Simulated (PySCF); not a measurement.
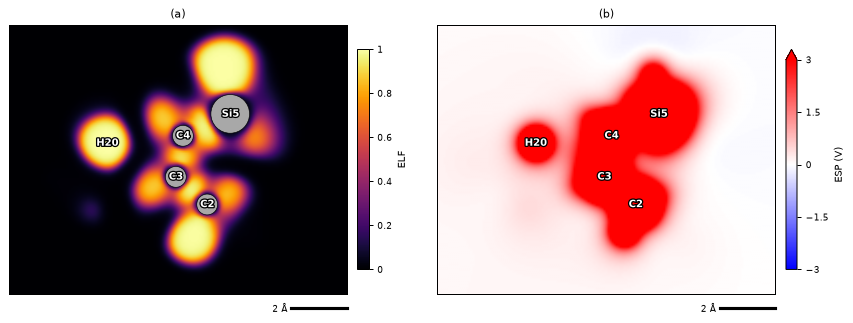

Figure 1: C₆H₁₅PSi. (a) electron localisation function; (b) molecular electrostatic potential on the plane of atoms C2, C3 and C4. Grey discs cover the atomic cores in the ELF map.

Geometry: GFN2-xTB.

Method: PBE0/pcSseg-1, SCF density, gas phase, non-relativistic (PySCF 2.14.0).

Input file:

```
{"job": {"kind": "nmr", "xc": "PBE0", "basis": "pcSseg-1"}, "charge": 0, "multiplicity": 1}
C     -2.729068    -0.927221     0.371796
C     -1.556079    -0.823552    -0.598548
C     -0.300834    -0.354440     0.098168
C     -0.070076     1.101232     0.413840
Si    -1.237592     2.501617    -0.070716
P      1.056967     0.410093    -0.896538
C      2.535719    -0.076376     0.150691
C      3.171470    -1.363299    -0.362125
H     -2.961777     0.048412     0.791436
H     -2.488504    -1.605254     1.188713
H     -3.611883    -1.304697    -0.139201
H     -1.367247    -1.805188    -1.042785
H     -1.806908    -0.136400    -1.408085
H      0.028626    -1.050052     0.869342
H      0.429387     1.276705     1.364486
H     -0.470294     3.747827    -0.013382
H     -1.774428     2.322497    -1.418215
H     -2.335454     2.565649     0.902133
H      3.259178     0.742307     0.089308
H      2.235404    -0.186363     1.195957
H      4.049873    -1.618754     0.228545
H      3.474942    -1.249063    -1.401128
H      2.463825    -2.188697    -0.303614
```

Run with:

```sh
OMP_NUM_THREADS=1 python probes_run.py task.json out
```

> Describe what can be read from this map.

- The plane passes through C, Si and H nuclei.
- C–C (1.51 Å): the ELF peaks at about 0.90 between the atoms: a shared electron pair.
- C–Si (1.89 Å): the ELF peaks at about 0.95 between the atoms, as expected for a shared electron pair.
- The potential has no marked negative region in this plane.

The PBE0/pcSseg-1 NMR shielding run behind this (23 atoms in its input) took 56 s of wall time on one thread of Arm Neoverse V1, with a peak memory of 1 GiB. The host was shared with other jobs, which can slow a run.
